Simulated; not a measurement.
C$_{2}$H$_{11}$NSi$_{2}$ (SMILES C[SiH2]CN[SiH3])

The calculation's input:

```
crystal:
  periodic: [false, false, false]
  atoms:
    - { symbol: C, position_ang: [-0.6448, -2.2977, -0.2419] }
    - { symbol: Si, position_ang: [0.8539, -1.2483, -0.1634] }
    - { symbol: C, position_ang: [0.5983, 0.4699, -0.9191] }
    - { symbol: "N", position_ang: [-0.4019, 1.2537, -0.3255] }
    - { symbol: Si, position_ang: [-0.4591, 2.0438, 1.1673] }
    - { symbol: H, position_ang: [-0.5336, -3.2398, 0.1525] }
    - { symbol: H, position_ang: [-1.0045, -2.3603, -1.2847] }
    - { symbol: H, position_ang: [-1.4644, -1.7695, 0.3091] }
    - { symbol: H, position_ang: [1.9442, -1.931, -0.8591] }
    - { symbol: H, position_ang: [1.3085, -1.1336, 1.2752] }
    - { symbol: H, position_ang: [0.401, 0.3236, -1.9486] }
    - { symbol: H, position_ang: [1.5883, 1.0422, -0.8401] }
    - { symbol: H, position_ang: [-0.8122, 1.9667, -1.0225] }
    - { symbol: H, position_ang: [-0.2887, 1.0643, 2.2739] }
    - { symbol: H, position_ang: [0.6452, 3.0139, 1.1381] }
    - { symbol: H, position_ang: [-1.7532, 2.7794, 1.333] }
basis:
  gaussian: { orbitals: def2-SVP }
hamiltonian:
  xc: pbe0
relax:
  f_tol: 0.015
  max_steps: 40
output:
  orbitals: {}
```

Launched as:

```sh
dft run input.yaml --threads 2 --pin off --max-ram 3072MiB --backend cpu --events-out ev --progress --plain --runs-dir out
```

The fields are those of the relaxed geometry.

These are results of RKS PBE0/def2-SVP, not measurements.

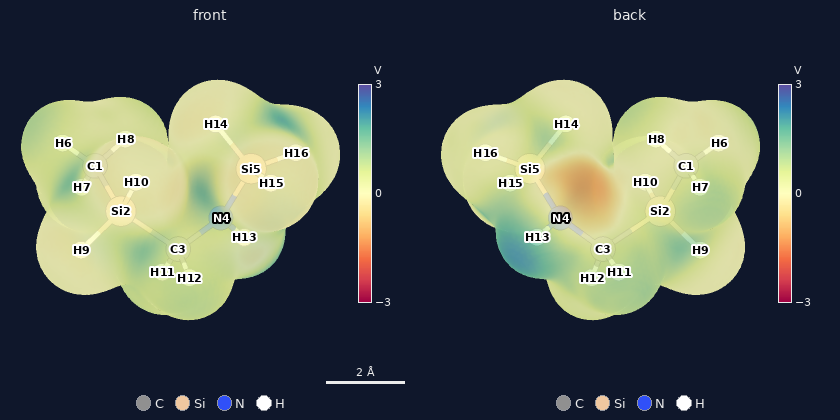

Figure 1. The electrostatic potential painted on the density surface at 0.004 e/bohr³, seen from the front and from behind; red is negative and blue positive.

Which sites attract a positive test charge, and which a negative one?

A positive charge is drawn to the negative regions and a negative charge to the positive ones. The most negative region (about −1.2 V) lies over N4, the most positive (about +2.1 V) over H13. N4 is a likely acceptor of a hydrogen bond.

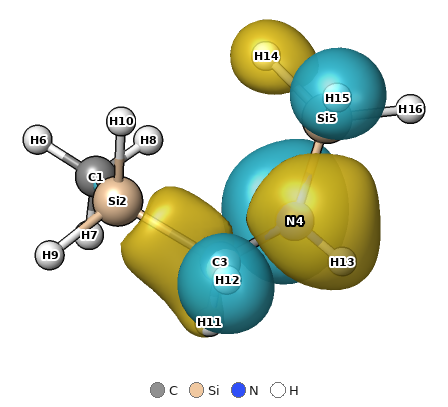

Figure 2. The HOMO at ±0.1 Å⁻³ᐟ² (yellow and cyan are the two phases), seen at a tilt.

Describe this orbital and give its energy.

By Hirshfeld shares it lies mainly on N4 (about 55 %), C3 (about 10 %) and H12 (about 5 %). Its energy is −6.62 eV.

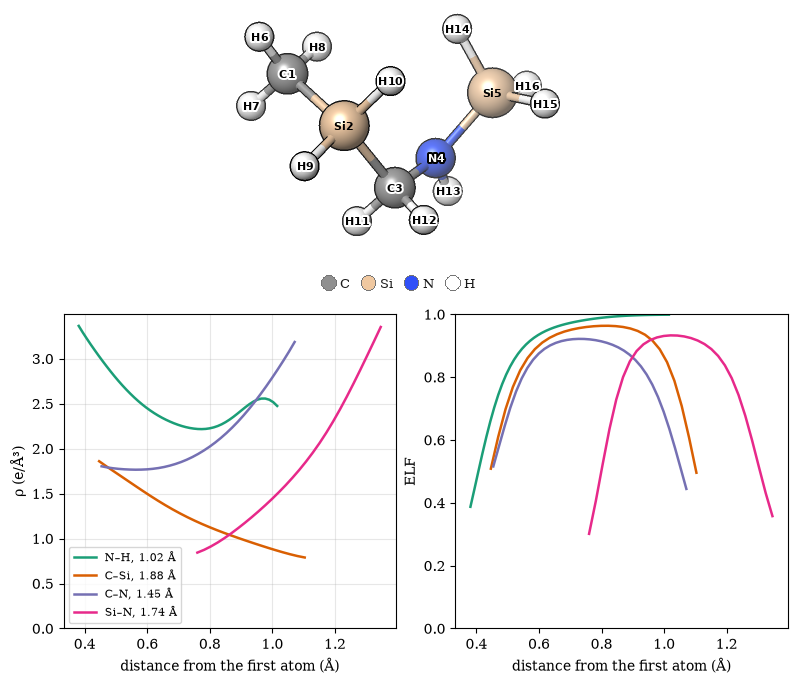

Figure 3. Total electron density and electron localisation function along straight lines between neighbouring atoms. The curves leave out the atomic cores. The structure is drawn too.

What can be read from the curves?

N–H (1.02 Å): ρ at the midpoint is about 2.8 e/Å³; the ELF climbs to about 1 towards the hydrogen, as it does in any bond to H (an ordinary covalent bond to hydrogen).
C–Si (1.88 Å): ρ at the midpoint is about 0.95 e/Å³; the ELF peaks at about 0.95 between the atoms; localised, covalent bonding.
C–N (1.45 Å): ρ is about 1.9 e/Å³ halfway; the ELF peaks at about 0.90 between the atoms; localised, covalent bonding.
Si–N (1.74 Å): ρ at the midpoint is about 1.1 e/Å³; the ELF peaks at about 0.95 between the atoms: a shared but strongly polarised pair.

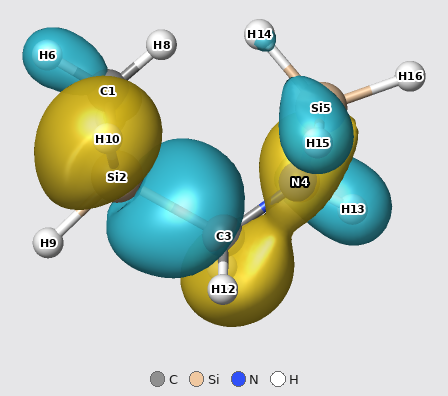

Figure 4. The HOMO−1 at ±0.1 Å⁻³ᐟ² (yellow and cyan are the two phases), seen at a tilt.

Describe this orbital and give its energy.

It lies mainly on C3 (about 30 %), Si2 (about 20 %), H10 (about 15 %), N4 (about 10 %) and H11 (about 10 %). Its energy is −8.64 eV.

Time and hardware: the PBE0/def2-SVP relaxation behind this (16 atoms in its input) took 73 s on 2 threads of Arm Neoverse V2, with a peak memory of 0.33 GiB. The host was shared with other jobs. The program was a development build.
